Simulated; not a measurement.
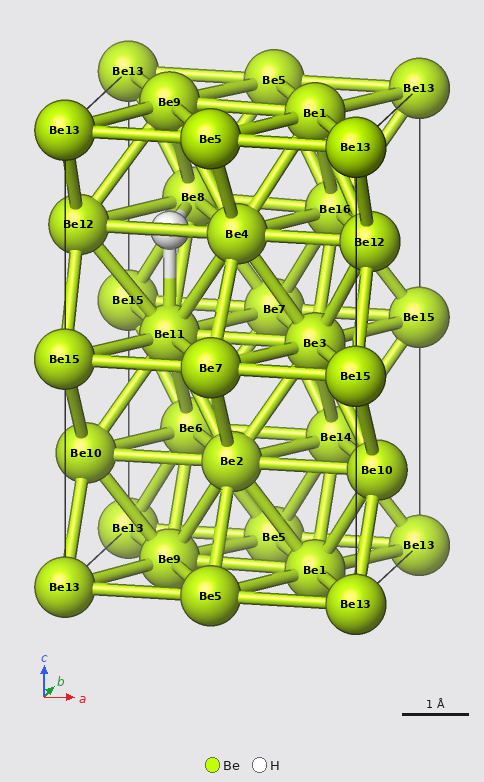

*The input geometry (ball-and-stick view of the cell of the calculation, seen slightly off an axis; atoms are numbered from 1 in the order of the input).*

# Molecular dynamics, with input and output: Be16H (part 1 of 5)

System: Be16H (defect cell, 17 atoms in the cell).
Method: DFT PBEsol, scalar-relativistic, plane waves, PAW, no spin polarisation.

It belongs to a series of runs on one base structure; here: dynamics from the start. Figures and captions count atoms from 1; the log counts them from 0 in places.

Input file:
```yaml
crystal:
  lattice:
    - [-2.29, -3.966396, 0.0]
    - [3.435, -1.983198, 0.0]
    - [0.0, 0.0, 7.17686]
  atoms:
    - { symbol: Be, position: [0.74973438, 0.49955747, -0.00068046] }
    - { symbol: Be, position: [0.50020386, 0.33366175, 0.24847514] }
    - { symbol: Be, position: [0.74977741, 0.49929903, 0.49606856] }
    - { symbol: Be, position: [0.52200748, 0.3196778, 0.74944693] }
    - { symbol: Be, position: [0.50007716, -1.055e-05, -0.00229207] }
    - { symbol: Be, position: [0.24973325, 0.83630917, 0.2478254] }
    - { symbol: Be, position: [0.50133912, 0.0001665, 0.49665266] }
    - { symbol: Be, position: [0.24972014, 0.86801538, 0.74853088] }
    - { symbol: Be, position: [0.24969649, 0.50072073, 0.0041248] }
    - { symbol: Be, position: [-0.0006957, 0.33373286, 0.24848011] }
    - { symbol: Be, position: [0.24976174, 0.50125988, 0.49561435] }
    - { symbol: Be, position: [-0.02232164, 0.31974203, 0.74942683] }
    - { symbol: Be, position: [-0.00070262, 4.41e-05, -0.00230761] }
    - { symbol: Be, position: [0.74975182, 0.83272834, 0.24722855] }
    - { symbol: Be, position: [-0.00182522, 0.00018109, 0.49665171] }
    - { symbol: Be, position: [0.74970122, 0.82167818, 0.7470755] }
    - { symbol: H, position: [0.24990731, 0.50293364, 0.72308242] }
basis:
  ecutwfc: 420.0
kpoints:
  mp_grid: { grid: [4, 4, 3] }
hamiltonian:
  xc: pbesol
scf:
  occupations: { method: fermi_dirac, width: 0.15 }
  lower_state_search: "off"
md:
  timestep: 0.5
  n_steps: 120
  ensemble: nve
  temperature: 1800.0
  initial_velocities: maxwell_boltzmann
  seed: 165845
```

Machine: 1 thread of Arm Neoverse V2, 24 GiB of memory available, shared host.

Command:
```bash
dft run input.yaml --threads 1 --pin off --max-ram 3072MiB --backend cpu --events-out ev --progress --plain --runs-dir out
```

Log:
```
Warning: md: disabling space-group detection — thermal motion breaks the input geometry's symmetry, so no spatial operation reduces the k-mesh or symmetrises the density; time reversal is kept, so that k and −k are solved as one point where they differ and the mesh holds both, and exact exchange and, on two spinor components, a DFT+U term hold to it where the run has them: on two components no moment then forms, and a state that bears one, which a typed moment (crystal.atoms[].spin; refused beside efield: under a hybrid functional) reaches, can lie lower, under hf by electronvolts; crystal.symmetry.detect: false (a key that needs symmetry detection or time reversal refuses this as the deck is read) with time_reversal: false beside it drops time reversal too
band count auto-derived: 35 (N_el = 33.0; filled up to band 17; 34 by the electrons, moments and atoms)
Engine: dft, aarch64-unknown-linux-gnu
Pseudopotentials: kind: paw
Pseudopotential: Be, paw, valence charge 2, recommended cutoff 420 eV (normal), Be.paw
Pseudopotential: H, paw, valence charge 1, recommended cutoff 420 eV (normal), H.paw
Functional definition: PBEsol
  exchange = pbesol_x
  correlation = pbesol_c
Crystal: 17 atoms, lattice volume = 130.376 Å³
Basis set: ecut = 420 eV, 2561 PW (Γ), exchange–correlation on 64×54×96 points (8 copies of the dense FFT grid, shifted against one another)
Bands: 35, of which v1, the nominal top of the filled ones, is band 17 counted from 1 (16 counted from 0)
Symmetry: 1 space group operations
k-points: 26 of 48 (time reversal used)
Non-local potential: Be, projectors of the file, l = 0: 2, l = 1: 2, l = 2: 1
Non-local potential: H, projectors of the file, l = 0: 2, l = 1: 1
PAW form: soft (Blöchl's): semilocal exchange-correlation on the pseudo side does not see the compensation charge
PAW frozen core: Be, regenerated for the run's functional, and the local potential with it (the file was generated under x = pbe(κ = 0.804, μ = 0.2195149727645171), c = pbe(β = 0.06672455060314922))
PAW one-centre angular grid: Be, 110 points (default); XC on 64 Gauss nodes
PAW one-centre angular grid: H, 110 points (default); XC on 64 Gauss nodes
Initial density: superposition of atomic densities (neutral atoms: chi_scale 0, normalization atom), corrected by the library's trained network
Initial wavefunctions: pseudopotential atomic-orbital guess
Functional: x = pbesol(κ = 0.804, μ = 0.12345679012345678), c = pbesol(β = 0.046)
SCF iter   1: F=—  HF=-1459.652891 eV  |F-HF|=—  |Δ(HF+E_count)|=         —  Δρ=3.10e-3  dr2=1.80e-2  ethr=1.77e-3  ⟨swp⟩=7.2  Hψ=5642  notcnv=0  defer=41
preconditioner: auto → Kerker (q_TF=auto, 2.170 Å⁻¹)  [metal: Δε(μ)=0.065 eV  Ē_g=9.903 eV  σ=0.150 eV  W_gap=0.11  n_scr=20 (ndim 8)  ℏωp=18.7 eV  f_vac=0.000  D(μ)=1.71/eV (n_scr^D=4)]
SCF iter   2: F=—  HF=-1459.647542 eV  |F-HF|=—  |Δ(HF+E_count)|=   5.35e-3  Δρ=1.79e-3  dr2=6.08e-3  ethr=5.46e-5  ⟨swp⟩=1.0  Hψ=1118  notcnv=0  defer=41
SCF iter   3: F=—  HF=-1459.645341 eV  |F-HF|=—  |Δ(HF+E_count)|=   2.20e-3  Δρ=1.75e-4  dr2=2.87e-5  ethr=1.84e-5  ⟨swp⟩=2.3  Hψ=1248  notcnv=0  defer=41
SCF iter   4: F=—  HF=-1459.645687 eV  |F-HF|=—  |Δ(HF+E_count)|=   3.46e-4  Δρ=1.25e-5  dr2=1.97e-7  ethr=8.71e-8  ⟨swp⟩=2.2  Hψ=1277  notcnv=0  defer=41
SCF iter   5: F=—  HF=-1459.645688 eV  |F-HF|=—  |Δ(HF+E_count)|=   9.05e-7  Δρ=3.04e-6  dr2=1.22e-8  ethr=5.98e-10  ⟨swp⟩=1.3  Hψ=852  notcnv=0  defer=41
SCF iter   6: F=-1459.645688 eV  HF=-1459.645688 eV  |F-HF|=2.82e-11  |Δ(HF+E_count)|=   3.13e-9  Δρ=2.32e-7  dr2=6.84e-11  ethr=3.69e-11  ⟨swp⟩=2.0  Hψ=2365  notcnv=0
SCF 1 converged in 6 iterations: F = -1459.645688 eV  dr2 = 6.84e-11
  greatest PAW one-centre occupation: 0.380 electrons in one spin orbital (limit 2), on the H atom at site 16 (counted from 0), in its partial waves of l = 0
md step     0: t =     0.00 fs  T =  1800.0 K  F+E_penalty+E_count = -1459.64568798 eV  E_kin = 3.722688 eV  conserved = -1455.92300001 eV  (6 SCF iters)
Initial density: handed on by an earlier stage of this run
Initial wavefunctions: those handed on with the density
iter 1 solved again at ethr=3.86e-5 eV; its pass at ethr=3.10e-3 eV (dr2=1.27e-2 eV) is discarded
SCF iter   1: F=—  HF=-1459.639498 eV  |F-HF|=—  |Δ(HF+E_count)|=         —  Δρ=1.90e-3  dr2=1.27e-2  ethr=3.86e-5  ⟨swp⟩=1.8  Hψ=4171  notcnv=0
preconditioner: auto → Kerker (q_TF=auto, 2.170 Å⁻¹)  [metal: Δε(μ)=0.077 eV  Ē_g=9.906 eV  σ=0.150 eV  W_gap=0.13  n_scr=20 (ndim 8)  ℏωp=18.7 eV  f_vac=0.000  D(μ)=1.70/eV (n_scr^D=4)]
SCF iter   2: F=—  HF=-1459.636927 eV  |F-HF|=—  |Δ(HF+E_count)|=   2.57e-3  Δρ=1.10e-3  dr2=4.31e-3  ethr=3.84e-5  ⟨swp⟩=1.0  Hψ=926  notcnv=0
SCF iter   3: F=—  HF=-1459.635561 eV  |F-HF|=—  |Δ(HF+E_count)|=   1.37e-3  Δρ=7.27e-5  dr2=6.48e-6  ethr=1.31e-5  ⟨swp⟩=2.2  Hψ=1278  notcnv=0
SCF iter   4: F=—  HF=-1459.635938 eV  |F-HF|=—  |Δ(HF+E_count)|=   3.77e-4  Δρ=1.01e-5  dr2=1.28e-7  ethr=1.96e-8  ⟨swp⟩=2.4  Hψ=1379  notcnv=0
SCF iter   5: F=-1459.635938 eV  HF=-1459.635938 eV  |F-HF|=1.16e-9  |Δ(HF+E_count)|=   2.59e-8  Δρ=1.49e-6  dr2=2.83e-9  ethr=5.15e-11  ⟨swp⟩=4.0  Hψ=2144  notcnv=0
SCF 2 converged in 5 iterations: F = -1459.635938 eV  dr2 = 2.83e-9
  greatest PAW one-centre occupation: 0.382 electrons in one spin orbital (limit 2), on the H atom at site 16 (counted from 0), in its partial waves of l = 0
md step     1: t =     0.50 fs  T =  1795.3 K  F+E_penalty+E_count = -1459.63593779 eV  E_kin = 3.712958 eV  conserved = -1455.92297968 eV  (5 SCF iters)
[... from here on the SCF iterations and repeated set-up lines of each step are left out, up to the last step ...]
SCF 3 converged in 5 iterations: F = -1459.607543 eV  dr2 = 2.83e-9
md step     2: t =     1.00 fs  T =  1781.6 K  F+E_penalty+E_count = -1459.60754349 eV  E_kin = 3.684599 eV  conserved = -1455.92294479 eV  (5 SCF iters)
md step     3: t =     1.50 fs  T =  1759.1 K  F+E_penalty+E_count = -1459.56104013 eV  E_kin = 3.638145 eV  conserved = -1455.92289557 eV  (5 SCF iters)
md step     4: t =     2.00 fs  T =  1728.3 K  F+E_penalty+E_count = -1459.49721220 eV  E_kin = 3.574380 eV  conserved = -1455.92283251 eV  (5 SCF iters)
md step     5: t =     2.50 fs  T =  1689.6 K  F+E_penalty+E_count = -1459.41708187 eV  E_kin = 3.494325 eV  conserved = -1455.92275693 eV  (3 SCF iters)
md step     6: t =     3.00 fs  T =  1643.6 K  F+E_penalty+E_count = -1459.32188505 eV  E_kin = 3.399214 eV  conserved = -1455.92267080 eV  (3 SCF iters)
md step     7: t =     3.50 fs  T =  1591.0 K  F+E_penalty+E_count = -1459.21303388 eV  E_kin = 3.290457 eV  conserved = -1455.92257689 eV  (2 SCF iters)
md step     8: t =     4.00 fs  T =  1532.6 K  F+E_penalty+E_count = -1459.09206744 eV  E_kin = 3.169589 eV  conserved = -1455.92247879 eV  (3 SCF iters)
md step     9: t =     4.50 fs  T =  1469.0 K  F+E_penalty+E_count = -1458.96059606 eV  E_kin = 3.038216 eV  conserved = -1455.92237977 eV  (2 SCF iters)
md step    10: t =     5.00 fs  T =  1401.2 K  F+E_penalty+E_count = -1458.82024762 eV  E_kin = 2.897965 eV  conserved = -1455.92228229 eV  (5 SCF iters)
md step    11: t =     5.50 fs  T =  1329.9 K  F+E_penalty+E_count = -1458.67262484 eV  E_kin = 2.750437 eV  conserved = -1455.92218781 eV  (3 SCF iters)
md step    12: t =     6.00 fs  T =  1255.8 K  F+E_penalty+E_count = -1458.51927993 eV  E_kin = 2.597183 eV  conserved = -1455.92209664 eV  (3 SCF iters)
md step    13: t =     6.50 fs  T =  1179.6 K  F+E_penalty+E_count = -1458.36170927 eV  E_kin = 2.439701 eV  conserved = -1455.92200804 eV  (2 SCF iters)
md step    14: t =     7.00 fs  T =  1102.2 K  F+E_penalty+E_count = -1458.20136511 eV  E_kin = 2.279445 eV  conserved = -1455.92192032 eV  (3 SCF iters)
md step    15: t =     7.50 fs  T =  1024.0 K  F+E_penalty+E_count = -1458.03967781 eV  E_kin = 2.117846 eV  conserved = -1455.92183162 eV  (2 SCF iters)
md step    16: t =     8.00 fs  T =   945.9 K  F+E_penalty+E_count = -1457.87808057 eV  E_kin = 1.956340 eV  conserved = -1455.92174082 eV  (3 SCF iters)
md step    17: t =     8.50 fs  T =   868.6 K  F+E_penalty+E_count = -1457.71803054 eV  E_kin = 1.796383 eV  conserved = -1455.92164728 eV  (2 SCF iters)
md step    18: t =     9.00 fs  T =   792.7 K  F+E_penalty+E_count = -1457.56102272 eV  E_kin = 1.639472 eV  conserved = -1455.92155055 eV  (3 SCF iters)
md step    19: t =     9.50 fs  T =   719.1 K  F+E_penalty+E_count = -1457.40859655 eV  E_kin = 1.487146 eV  conserved = -1455.92145063 eV  (2 SCF iters)
md step    20: t =    10.00 fs  T =   648.4 K  F+E_penalty+E_count = -1457.26233604 eV  E_kin = 1.340988 eV  conserved = -1455.92134800 eV  (5 SCF iters)
md step    21: t =    10.50 fs  T =   581.5 K  F+E_penalty+E_count = -1457.12386347 eV  E_kin = 1.202620 eV  conserved = -1455.92124360 eV  (3 SCF iters)
md step    22: t =    11.00 fs  T =   519.1 K  F+E_penalty+E_count = -1456.99482372 eV  E_kin = 1.073684 eV  conserved = -1455.92113939 eV  (3 SCF iters)
md step    23: t =    11.50 fs  T =   462.2 K  F+E_penalty+E_count = -1456.87685456 eV  E_kin = 0.955816 eV  conserved = -1455.92103884 eV  (2 SCF iters)
md step    24: t =    12.00 fs  T =   411.3 K  F+E_penalty+E_count = -1456.77153668 eV  E_kin = 0.850590 eV  conserved = -1455.92094630 eV  (3 SCF iters)
md step    25: t =    12.50 fs  T =   367.2 K  F+E_penalty+E_count = -1456.68032109 eV  E_kin = 0.759454 eV  conserved = -1455.92086747 eV  (2 SCF iters)
md step    26: t =    13.00 fs  T =   330.5 K  F+E_penalty+E_count = -1456.60443592 eV  E_kin = 0.683627 eV  conserved = -1455.92080918 eV  (3 SCF iters)
md step    27: t =    13.50 fs  T =   301.7 K  F+E_penalty+E_count = -1456.54478481 eV  E_kin = 0.624007 eV  conserved = -1455.92077748 eV  (2 SCF iters)
md step    28: t =    14.00 fs  T =   281.0 K  F+E_penalty+E_count = -1456.50185441 eV  E_kin = 0.581078 eV  conserved = -1455.92077625 eV  (3 SCF iters)
md step    29: t =    14.50 fs  T =   268.3 K  F+E_penalty+E_count = -1456.47565228 eV  E_kin = 0.554846 eV  conserved = -1455.92080611 eV  (2 SCF iters)
md step    30: t =    15.00 fs  T =   263.4 K  F+E_penalty+E_count = -1456.46569297 eV  E_kin = 0.544828 eV  conserved = -1455.92086468 eV  (5 SCF iters)
md step    31: t =    15.50 fs  T =   266.0 K  F+E_penalty+E_count = -1456.47103951 eV  E_kin = 0.550093 eV  conserved = -1455.92094614 eV  (2 SCF iters)
md step    32: t =    16.00 fs  T =   275.3 K  F+E_penalty+E_count = -1456.49039568 eV  E_kin = 0.569354 eV  conserved = -1455.92104206 eV  (3 SCF iters)
md step    33: t =    16.50 fs  T =   290.6 K  F+E_penalty+E_count = -1456.52223134 eV  E_kin = 0.601088 eV  conserved = -1455.92114367 eV  (3 SCF iters)
md step    34: t =    17.00 fs  T =   311.2 K  F+E_penalty+E_count = -1456.56491640 eV  E_kin = 0.643673 eV  conserved = -1455.92124359 eV  (2 SCF iters)
md step    35: t =    17.50 fs  T =   336.3 K  F+E_penalty+E_count = -1456.61683914 eV  E_kin = 0.695503 eV  conserved = -1455.92133641 eV  (3 SCF iters)
md step    36: t =    18.00 fs  T =   365.1 K  F+E_penalty+E_count = -1456.67648954 eV  E_kin = 0.755070 eV  conserved = -1455.92142000 eV  (2 SCF iters)
md step    37: t =    18.50 fs  T =   397.0 K  F+E_penalty+E_count = -1456.74249768 eV  E_kin = 0.821003 eV  conserved = -1455.92149476 eV  (3 SCF iters)
md step    38: t =    19.00 fs  T =   431.3 K  F+E_penalty+E_count = -1456.81362820 eV  E_kin = 0.892066 eV  conserved = -1455.92156269 eV  (2 SCF iters)
md step    39: t =    19.50 fs  T =   467.6 K  F+E_penalty+E_count = -1456.88874008 eV  E_kin = 0.967112 eV  conserved = -1455.92162764 eV  (2 SCF iters)
md step    40: t =    20.00 fs  T =   505.3 K  F+E_penalty+E_count = -1456.96672879 eV  E_kin = 1.045035 eV  conserved = -1455.92169389 eV  (5 SCF iters)
md step    41: t =    20.50 fs  T =   543.8 K  F+E_penalty+E_count = -1457.04646988 eV  E_kin = 1.124706 eV  conserved = -1455.92176419 eV  (3 SCF iters)
md step    42: t =    21.00 fs  T =   582.6 K  F+E_penalty+E_count = -1457.12678187 eV  E_kin = 1.204943 eV  conserved = -1455.92183880 eV  (3 SCF iters)
md step    43: t =    21.50 fs  T =   621.1 K  F+E_penalty+E_count = -1457.20642019 eV  E_kin = 1.284504 eV  conserved = -1455.92191595 eV  (2 SCF iters)
md step    44: t =    22.00 fs  T =   658.6 K  F+E_penalty+E_count = -1457.28410611 eV  E_kin = 1.362114 eV  conserved = -1455.92199175 eV  (3 SCF iters)
md step    45: t =    22.50 fs  T =   694.6 K  F+E_penalty+E_count = -1457.35858564 eV  E_kin = 1.436524 eV  conserved = -1455.92206127 eV  (2 SCF iters)
md step    46: t =    23.00 fs  T =   728.5 K  F+E_penalty+E_count = -1457.42870694 eV  E_kin = 1.506588 eV  conserved = -1455.92211943 eV  (3 SCF iters)
md step    47: t =    23.50 fs  T =   759.8 K  F+E_penalty+E_count = -1457.49350167 eV  E_kin = 1.571340 eV  conserved = -1455.92216161 eV  (2 SCF iters)
md step    48: t =    24.00 fs  T =   788.2 K  F+E_penalty+E_count = -1457.55225563 eV  E_kin = 1.630071 eV  conserved = -1455.92218469 eV  (3 SCF iters)
md step    49: t =    24.50 fs  T =   813.5 K  F+E_penalty+E_count = -1457.60455738 eV  E_kin = 1.682370 eV  conserved = -1455.92218759 eV  (2 SCF iters)
md step    50: t =    25.00 fs  T =   835.6 K  F+E_penalty+E_count = -1457.65031754 eV  E_kin = 1.728147 eV  conserved = -1455.92217096 eV  (5 SCF iters)
md step    51: t =    25.50 fs  T =   854.7 K  F+E_penalty+E_count = -1457.68975561 eV  E_kin = 1.767618 eV  conserved = -1455.92213741 eV  (3 SCF iters)
md step    52: t =    26.00 fs  T =   870.9 K  F+E_penalty+E_count = -1457.72335450 eV  E_kin = 1.801263 eV  conserved = -1455.92209189 eV  (3 SCF iters)
md step    53: t =    26.50 fs  T =   884.7 K  F+E_penalty+E_count = -1457.75178782 eV  E_kin = 1.829747 eV  conserved = -1455.92204075 eV  (2 SCF iters)
md step    54: t =    27.00 fs  T =   896.4 K  F+E_penalty+E_count = -1457.77582779 eV  E_kin = 1.853838 eV  conserved = -1455.92198989 eV  (3 SCF iters)
md step    55: t =    27.50 fs  T =   906.3 K  F+E_penalty+E_count = -1457.79624620 eV  E_kin = 1.874301 eV  conserved = -1455.92194486 eV  (2 SCF iters)
md step    56: t =    28.00 fs  T =   914.7 K  F+E_penalty+E_count = -1457.81372198 eV  E_kin = 1.891811 eV  conserved = -1455.92191068 eV  (3 SCF iters)
md step    57: t =    28.50 fs  T =   922.0 K  F+E_penalty+E_count = -1457.82877044 eV  E_kin = 1.906881 eV  conserved = -1455.92188979 eV  (2 SCF iters)
md step    58: t =    29.00 fs  T =   928.3 K  F+E_penalty+E_count = -1457.84170474 eV  E_kin = 1.919823 eV  conserved = -1455.92188212 eV  (3 SCF iters)
md step    59: t =    29.50 fs  T =   933.6 K  F+E_penalty+E_count = -1457.85263361 eV  E_kin = 1.930748 eV  conserved = -1455.92188556 eV  (2 SCF iters)
md step    60: t =    30.00 fs  T =   937.8 K  F+E_penalty+E_count = -1457.86149205 eV  E_kin = 1.939595 eV  conserved = -1455.92189673 eV  (5 SCF iters)
md step    61: t =    30.50 fs  T =   941.0 K  F+E_penalty+E_count = -1457.86809511 eV  E_kin = 1.946184 eV  conserved = -1455.92191147 eV  (3 SCF iters)
md step    62: t =    31.00 fs  T =   943.0 K  F+E_penalty+E_count = -1457.87220171 eV  E_kin = 1.950276 eV  conserved = -1455.92192587 eV  (3 SCF iters)
md step    63: t =    31.50 fs  T =   943.7 K  F+E_penalty+E_count = -1457.87357598 eV  E_kin = 1.951639 eV  conserved = -1455.92193689 eV  (2 SCF iters)
md step    64: t =    32.00 fs  T =   942.9 K  F+E_penalty+E_count = -1457.87203705 eV  E_kin = 1.950095 eV  conserved = -1455.92194232 eV  (3 SCF iters)
md step    65: t =    32.50 fs  T =   940.7 K  F+E_penalty+E_count = -1457.86749305 eV  E_kin = 1.945552 eV  conserved = -1455.92194141 eV  (2 SCF iters)
```

Time and hardware: the PBEsol dynamics run behind this (17 atoms in its input) took 9.5 min of wall time on one thread of Arm Neoverse V2. The machine was shared with other jobs. The program was a development build.
